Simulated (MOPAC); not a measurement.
**Frequency calculation, with input and output: BN$_{2}$H$_{5}$ (part 1 of 2)**

BN$_{2}$H$_{5}$, computed with PM6, closed shell, COSMO solvent water (MOPAC 23.2.5).

The geometry was optimised with PM6.

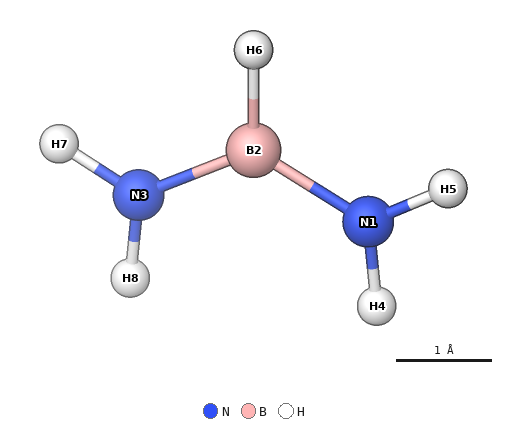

The structure (ball-and-stick view, seen at a tilt; atoms are numbered from 1 in the order of the input). Bond lengths as drawn: B–H 1.19 Å, B–N 1.42 to 1.43 Å and H–N 1.00 Å.

**Input file (bh5n2.mop)**
```
PM6 LET SINGLET THERMO(300,900,200) EPS=78.4 FORCE AUX(PRECISION=6) THREADS=1
BH5N2 frequencies
NBN
N -0.977775 1 0.515492 1 -0.587961 1
B 0.198947 1 0.397779 1 0.206026 1
N 0.850751 1 -0.855163 1 0.403136 1
H -1.424882 1 -0.249816 1 -1.048678 1
H -1.423054 1 1.400590 1 -0.711399 1
H 0.651656 1 1.373944 1 0.720095 1
H 1.675607 1 -0.918015 1 0.959573 1
H 0.541574 1 -1.717516 1 0.004820 1
```

Run on 1 thread of Intel Xeon (Granite Rapids), 64 GiB of memory available, shared host.

Launch command:
```bash
mopac bh5n2.mop
```

**Log**
```
MOPAC v23.2.5
PM6 CALCULATION RESULTS

 *  PM6        - The PM6 Hamiltonian to be used
 *  SINGLET    - SPIN STATE DEFINED AS A SINGLET
 *  EPS=78.4   - USE COSMO IMPLICIT SOLVATION MODEL
 *  LET        - OVERRIDE SOME SAFETY CHECKS
 *  FORCE      - FORCE CALCULATION SPECIFIED
 *  THREADS=1  - MULTI-THREADING NOT USED
 *  AUX        - OUTPUT AUXILIARY INFORMATION
 *  THERMO     - THERMODYNAMIC QUANTITIES TO BE CALCULATED
PM6 LET SINGLET THERMO(300,900,200) EPS=78.4 FORCE AUX(PRECISION=6) THREADS=1
 BH5N2 frequencies
 NBN
   ATOM   CHEMICAL          X               Y               Z
  NUMBER   SYMBOL      (ANGSTROMS)     (ANGSTROMS)     (ANGSTROMS)

     1       N         -0.97777500  *   0.51549200  *  -0.58796100  *
     2       B          0.19894700  *   0.39777900  *   0.20602600  *
     3       N          0.85075100  *  -0.85516300  *   0.40313600  *
     4       H         -1.42488200  *  -0.24981600  *  -1.04867800  *
     5       H         -1.42305400  *   1.40059000  *  -0.71139900  *
     6       H          0.65165600  *   1.37394400  *   0.72009500  *
     7       H          1.67560700  *  -0.91801500  *   0.95957300  *
     8       H          0.54157400  *  -1.71751600  *   0.00482000  *

          CARTESIAN COORDINATES

    NO.       ATOM           X           Y           Z

     1         N         -0.9778      0.5155     -0.5880
     2         B          0.1989      0.3978      0.2060
     3         N          0.8508     -0.8552      0.4031
     4         H         -1.4249     -0.2498     -1.0487
     5         H         -1.4231      1.4006     -0.7114
     6         H          0.6517      1.3739      0.7201
     7         H          1.6756     -0.9180      0.9596
     8         H          0.5416     -1.7175      0.0048

           Empirical Formula: H5 N2 B  =     8 atoms

      MOLECULAR POINT GROUP   :   C2v

 SINGLET STATE CALCULATION

      RHF CALCULATION, NO. OF DOUBLY OCCUPIED LEVELS = 9

          HEAT OF FORMATION =     -42.729420 KCALS/MOLE

          CARTESIAN COORDINATE DERIVATIVES

   NUMBER  ATOM         X            Y            Z

     1       N      1.081977    -1.026473    -0.318898
     2       B     -0.857171    -0.613506    -0.028637
     3       N      1.961094    -0.346857     0.070516
     4       H     -1.302052     0.234415     0.030569
     5       H      0.000959    -0.273250     0.244706
     6       H     -0.582223     0.981721    -0.000968
     7       H     -0.604160    -0.168662    -0.010181
     8       H      0.301576     1.212610     0.012893

 DIPOLE           X         Y         Z       TOTAL
 POINT-CHG.    -0.276     0.467    -0.000     0.542
 HYBRID        -0.413     0.742    -0.001     0.849
 SUM           -0.689     1.209    -0.001     1.391

          GRADIENT NORM =   3.54299

                              **** WARNING ****

           GRADIENT IS VERY LARGE FOR A THERMO CALCULATION
           RESULTS ARE LIKELY TO BE INACCURATE IF THERE ARE
           ANY LOW-LYING VIBRATIONS (LESS THAN ABOUT 400CM-1)
           GRADIENT NORM SHOULD BE LESS THAN ABOUT 1.0 FOR THERMO
           TO GIVE ACCURATE RESULTS

          MOLECULAR WEIGHT =   43.86

          ROTATIONAL CONSTANTS IN CM(-1)

          A =    1.74350247   B =    0.30102454   C =    0.25670398

           PRINCIPAL MOMENTS OF INERTIA IN UNITS OF 10**(-40)*GRAM-CM**2

          A =       16.0555   B =       92.9916   C =      109.0468

          ORIENTATION OF MOLECULE IN FORCE CALCULATION

    NO.       ATOM         X         Y         Z

     1          N      -1.1810   -0.4384    0.0000
     2          B       0.2434   -0.4384    0.0000
     3          N       0.9953    0.7733    0.0000
     4          H      -1.7439    0.3868   -0.0052
     5          H      -1.6908   -1.2969   -0.0043
     6          H       0.8233   -1.4805    0.0001
     7          H       1.9921    0.7540    0.0034
     8          H       0.5891    1.6859    0.0058

    FIRST DERIVATIVES WILL BE USED IN THE CALCULATION OF SECOND DERIVATIVES

          ESTIMATED TIME TO COMPLETE CALCULATION =        0.38 SECONDS

    FOR POINT-GROUP C2v  THERE ARE   4 UNIQUE SYMMETRY FUNCTIONS.

 STEP:   1 TIME =     0.00 SECS, INTEGRAL =      0.00 TIME LEFT: 172799.99
 STEP:   2 TIME =     0.00 SECS, INTEGRAL =      0.00 TIME LEFT: 172799.99
 STEP:   3 TIME =     0.00 SECS, INTEGRAL =      0.01 TIME LEFT: 172799.98
 STEP:   4 TIME =     0.00 SECS, INTEGRAL =      0.01 TIME LEFT: 172799.98
 STEP:   5 TIME =     0.00 SECS, INTEGRAL =      0.02 TIME LEFT: 172799.98
 STEP:   6 TIME =     0.00 SECS, INTEGRAL =      0.02 TIME LEFT: 172799.97
 STEP:   7                       INTEGRAL =      0.02 TIME LEFT: 172799.97
 STEP:   8                       INTEGRAL =      0.02 TIME LEFT: 172799.97
 STEP:   9                       INTEGRAL =      0.02 TIME LEFT: 172799.97
 STEP:  10 TIME =     0.00 SECS, INTEGRAL =      0.02 TIME LEFT: 172799.97
 STEP:  11 TIME =     0.00 SECS, INTEGRAL =      0.03 TIME LEFT: 172799.96
 STEP:  12 TIME =     0.00 SECS, INTEGRAL =      0.03 TIME LEFT: 172799.96
 STEP:  13 TIME =     0.00 SECS, INTEGRAL =      0.03 TIME LEFT: 172799.96
 STEP:  14 TIME =     0.00 SECS, INTEGRAL =      0.04 TIME LEFT: 172799.96
 STEP:  15 TIME =     0.00 SECS, INTEGRAL =      0.04 TIME LEFT: 172799.95
 STEP:  16 TIME =     0.00 SECS, INTEGRAL =      0.04 TIME LEFT: 172799.95
 STEP:  17 TIME =     0.00 SECS, INTEGRAL =      0.05 TIME LEFT: 172799.95
 STEP:  18 TIME =     0.00 SECS, INTEGRAL =      0.05 TIME LEFT: 172799.95
 STEP:  19                       INTEGRAL =      0.05 TIME LEFT: 172799.95
 STEP:  20                       INTEGRAL =      0.05 TIME LEFT: 172799.95
 STEP:  21                       INTEGRAL =      0.05 TIME LEFT: 172799.95
 STEP:  22                       INTEGRAL =      0.05 TIME LEFT: 172799.95
 STEP:  23                       INTEGRAL =      0.05 TIME LEFT: 172799.95
 STEP:  24                       INTEGRAL =      0.05 TIME LEFT: 172799.95

(To convert to Hartree/Bohr^2, multiply by (10^(-21) x N x a0^2)/(4.184 x 627.51) =  0.0642)

           FORCE MATRIX IN MILLIDYNES/ANGSTROM

                  N  1       B  2       N  3       H  4       H  5       H  6
 ------------------------------------------------------------------------------
     N    1  11.919985
     B    2   4.988854  12.432053
     N    3   1.216399   4.970526  11.919985
     H    4   4.055416   0.488776   0.049742   4.522892
     H    5   4.037608   0.550325   0.095734   0.539050   4.511192
     H    6   0.494127   4.167121   0.493365   0.103172   0.023515   4.685008
     H    7   0.091968   0.553943   4.029617   0.012772   0.041121   0.022236
     H    8   0.032931   0.489221   4.062781   0.025633   0.011533   0.105075

                  H  7       H  8
 ------------------------------
     H    7   4.511192
     H    8   0.539050   4.522892

          HEAT OF FORMATION =     -42.729420 KCALS/MOLE

          ZERO POINT ENERGY      36.029 KCAL/MOL

           NORMAL COORDINATE ANALYSIS (Total motion = 1 Angstrom)

   Root No.       1         2         3         4         5         6         7         8

                 1 A2      1 B1      2 A2      1 A1      2 B1      3 B1      1 B2      2 A1

                 170.0     172.4     357.4     411.4     418.8     855.2     876.4     965.4

           1    0.0000    0.0000   -0.0000   -0.0433   -0.0000   -0.0000   -0.0058   -0.0590
           2    0.0000    0.0000   -0.0000   -0.0499   -0.0000    0.0000    0.0267   -0.0443
           3   -0.0522   -0.0580    0.0191   -0.0000   -0.0037    0.0077    0.0000   -0.0000
           4   -0.0000   -0.0000    0.0000   -0.0417    0.0000    0.0001    0.0110    0.0065
           5   -0.0000   -0.0000   -0.0000    0.0748    0.0001    0.0000    0.0061   -0.0117
           6    0.0001    0.0763    0.0000    0.0000   -0.0477   -0.1022   -0.0000    0.0000
           7   -0.0000    0.0000    0.0000    0.0652    0.0000    0.0000    0.0196    0.0687
           8   -0.0000    0.0000    0.0000    0.0105    0.0000   -0.0000   -0.0190    0.0269
           9    0.0520   -0.0581   -0.0191    0.0001   -0.0037    0.0077    0.0000   -0.0000
          10   -0.0000   -0.0002    0.0002   -0.1563   -0.0001   -0.0002   -0.1715    0.1161
          11   -0.0000   -0.0001    0.0002   -0.1299   -0.0000   -0.0001   -0.0935    0.0840
          12    0.0560    0.3194   -0.3904   -0.0001   -0.0478    0.1553    0.0000    0.0001
          13   -0.0002   -0.0000   -0.0001    0.0783   -0.0002    0.0001    0.1653   -0.2588
          14   -0.0002   -0.0000   -0.0000   -0.1259   -0.0002   -0.0000   -0.0835    0.0825
          15    0.3925    0.0803    0.0905   -0.0002    0.3897    0.0036    0.0000   -0.0000
          16    0.0000    0.0000    0.0000   -0.0386    0.0000   -0.0004   -0.1500    0.0045
          17   -0.0000    0.0000   -0.0000    0.0693    0.0001   -0.0003   -0.0835   -0.0081
          18   -0.0000   -0.0067    0.0000    0.0000   -0.0699    0.5647   -0.0005    0.0000
          19    0.0002   -0.0000    0.0000    0.0658   -0.0002    0.0000    0.0160    0.0661
          20    0.0002   -0.0000    0.0000   -0.1328   -0.0003    0.0001    0.1845    0.2634
          21   -0.3922    0.0817   -0.0905   -0.0002    0.3897    0.0036    0.0000    0.0001
          22    0.0000   -0.0002   -0.0002    0.1927    0.0002   -0.0002   -0.1698   -0.1325
          23    0.0000   -0.0001   -0.0002    0.0645    0.0001   -0.0001   -0.0966   -0.0545
          24   -0.0550    0.3195    0.3904    0.0002   -0.0478    0.1553   -0.0000   -0.0002

   Root No.       9        10        11        12        13        14        15        16

                 2 B2      3 A1      3 B2      4 B2      4 A1      5 A1      5 B2      6 B2

                1108.0    1206.3    1382.1    1553.7    1561.5    2807.9    2808.4    2815.2

           1   -0.0358    0.0644   -0.0648   -0.0338    0.0348   -0.0000   -0.0025   -0.0164
           2    0.0287   -0.0323   -0.0137   -0.0031   -0.0010    0.0260    0.0273   -0.0025
           3    0.0000    0.0001   -0.0001   -0.0000   -0.0001   -0.0000    0.0001    0.0000
           4    0.0051   -0.0679    0.1843    0.0195   -0.0060    0.0017    0.0013   -0.0022
           5    0.0028    0.1220    0.1027    0.0108    0.0108   -0.0031    0.0007   -0.0012
           6   -0.0000    0.0000    0.0002   -0.0000    0.0000   -0.0000   -0.0002   -0.0001
           7    0.0056   -0.0065   -0.0458   -0.0204   -0.0174   -0.0221    0.0219   -0.0108
           8   -0.0456   -0.0717   -0.0479   -0.0271   -0.0301    0.0137   -0.0165   -0.0126
           9    0.0000   -0.0001   -0.0001   -0.0000    0.0000    0.0000    0.0001    0.0000
          10   -0.1064    0.2279   -0.0737    0.1867   -0.1768    0.1275    0.1471    0.1157
          11   -0.0221    0.0850   -0.0164    0.1330   -0.1328   -0.1746   -0.2078   -0.1894
          12    0.0000    0.0002   -0.0001    0.0003   -0.0003   -0.0000    0.0004    0.0002
          13    0.0618   -0.0273   -0.1881    0.1767   -0.1939   -0.1229   -0.1181    0.1264
          14   -0.0302    0.0358    0.0738   -0.1156    0.1253   -0.1936   -0.1807    0.2272
          15   -0.0000    0.0000   -0.0001    0.0000   -0.0002   -0.0002   -0.0003    0.0001
          16    0.4782   -0.0679   -0.0885   -0.0253   -0.0070   -0.0261    0.0022    0.0002
          17    0.2664    0.1221   -0.0493   -0.0141    0.0125    0.0468    0.0012    0.0001
          18    0.0002   -0.0000    0.0000   -0.0002    0.0000    0.0000   -0.0006   -0.0003
          19    0.0069   -0.0161   -0.0363   -0.0053   -0.0044    0.2293   -0.2158    0.2597
          20    0.0685    0.0422   -0.1988    0.2112    0.2308    0.0026   -0.0053   -0.0121
          21    0.0000   -0.0000   -0.0001    0.0001    0.0002    0.0002   -0.0002    0.0001
          22   -0.0748   -0.1924   -0.0528    0.2114    0.2059    0.0813   -0.0993   -0.1002
          23   -0.0788   -0.1489   -0.0540    0.0887    0.0804   -0.2002    0.2345    0.1981
          24    0.0000   -0.0002   -0.0001    0.0003    0.0002   -0.0000    0.0005    0.0002

   Root No.      17        18

                 6 A1      7 A1

                2825.1    2907.3

           1    0.0178   -0.0001
           2   -0.0003   -0.0054
           3   -0.0000    0.0000
           4   -0.0003    0.0333
           5    0.0006   -0.0598
           6   -0.0000   -0.0000
           7   -0.0091    0.0046
           8   -0.0153   -0.0028
           9    0.0000    0.0000
          10   -0.1310   -0.0286
          11    0.2093    0.0347
          12    0.0000    0.0000
          13   -0.1120    0.0275
          14   -0.2050    0.0323
          15   -0.0002    0.0000
          16    0.0014   -0.3630
          17   -0.0025    0.6518
          18   -0.0000    0.0000
          19    0.2332   -0.0419
          20   -0.0127   -0.0063
          21    0.0002   -0.0000
          22   -0.1090   -0.0144
          23    0.2215    0.0426
          24    0.0001    0.0000

           MASS-WEIGHTED COORDINATE ANALYSIS (NORMAL COORDINATES)

   Root No.       1         2         3         4         5         6         7         8

                 1 A2      1 B1      2 A2      1 A1      2 B1      3 B1      1 B2      2 A1

                 170.0     172.4     357.4     411.4     418.8     855.2     876.4     965.4

           1    0.0002    0.0002   -0.0001   -0.2797   -0.0001   -0.0000   -0.0488   -0.3764
           2    0.0001    0.0002   -0.0000   -0.3226   -0.0002    0.0000    0.2242   -0.2822
           3   -0.3116   -0.3537    0.1237   -0.0003   -0.0236    0.0413    0.0003   -0.0000
           4   -0.0000   -0.0002    0.0000   -0.2365    0.0000    0.0003    0.0812    0.0365
           5   -0.0000   -0.0002   -0.0000    0.4246    0.0004    0.0002    0.0452   -0.0656
           6    0.0006    0.4090    0.0000    0.0001   -0.2687   -0.4826   -0.0003    0.0000
           7   -0.0002    0.0002    0.0001    0.4214    0.0002    0.0000    0.1649    0.4381
           8   -0.0001    0.0001    0.0001    0.0680    0.0001   -0.0001   -0.1595    0.1714
           9    0.3105   -0.3543   -0.1237    0.0003   -0.0236    0.0413    0.0002   -0.0000
          10   -0.0000   -0.0003    0.0004   -0.2710   -0.0001   -0.0002   -0.3866    0.1985
          11   -0.0000   -0.0002    0.0003   -0.2253   -0.0001   -0.0001   -0.2108    0.1436
          12    0.0898    0.5227   -0.6782   -0.0002   -0.0821    0.2240    0.0000    0.0002
          13   -0.0003   -0.0001   -0.0001    0.1357   -0.0003    0.0001    0.3725   -0.4425
          14   -0.0003   -0.0001   -0.0001   -0.2182   -0.0004   -0.0001   -0.1883    0.1411
          15    0.6290    0.1315    0.1572   -0.0004    0.6704    0.0052    0.0001   -0.0000
          16    0.0000    0.0000    0.0000   -0.0669    0.0000   -0.0005   -0.3381    0.0077
          17   -0.0000    0.0000   -0.0000    0.1202    0.0001   -0.0004   -0.1883   -0.0139
          18   -0.0001   -0.0110    0.0000    0.0000   -0.1202    0.8144   -0.0010    0.0001
          19    0.0003   -0.0001    0.0001    0.1141   -0.0003    0.0000    0.0361    0.1130
          20    0.0003   -0.0000    0.0001   -0.2302   -0.0004    0.0001    0.4158    0.4505
          21   -0.6286    0.1337   -0.1571   -0.0004    0.6703    0.0052    0.0001    0.0001
          22    0.0000   -0.0003   -0.0004    0.3341    0.0003   -0.0002   -0.3828   -0.2266
          23    0.0000   -0.0002   -0.0003    0.1118    0.0001   -0.0001   -0.2177   -0.0932
          24   -0.0881    0.5230    0.6783    0.0004   -0.0822    0.2240   -0.0000   -0.0003

   Root No.       9        10        11        12        13        14        15        16

                 2 B2      3 A1      3 B2      4 B2      4 A1      5 A1      5 B2      6 B2

                1108.0    1206.3    1382.1    1553.7    1561.5    2807.9    2808.4    2815.2
```

Time and hardware: the MOPAC run behind this (8 atoms in its input) took 0.08 s of wall time on one thread of Intel Xeon 6975P-C (Granite Rapids). The machine was shared with other jobs, which can slow a run.
